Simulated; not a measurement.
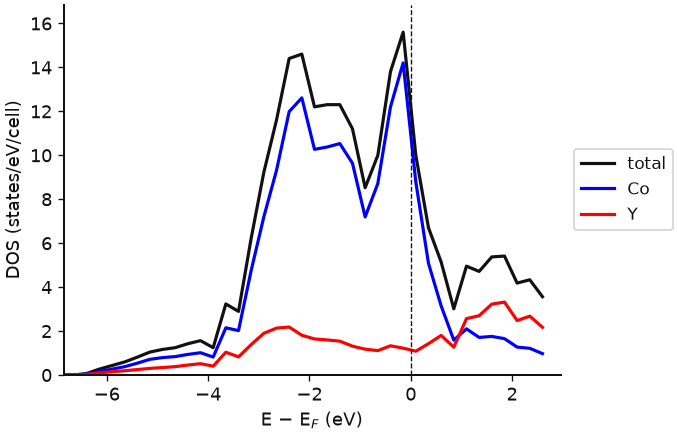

What does this figure show?

Density of states of YCo2 (amorphous cell), 6 atoms in the cell. Level of theory: DFT with PBE, PAW plane waves, no spin polarisation, 5×4×4 k mesh, 420 eV cutoff. Energies are counted from the Fermi level. The partial curves are projected on Löwdin-orthogonalised atomic shells.

It is a metal. The density of states at the Fermi level isn't well fixed here: it changes fast, and within 0.3 eV it runs from 7.4 to 16 per eV and cell. By projected weight, the states within 0.3 eV of the Fermi level are Co almost alone.

The run has no spin polarisation, so a magnetic state may lie lower. The atoms aren't at rest in this cell (largest force 1.5 eV/Å), so the relaxed material can differ.

The run behind this (6 atoms in its input) needed 40 s of wall time on 2 threads (processor not recorded). The program was a development build.
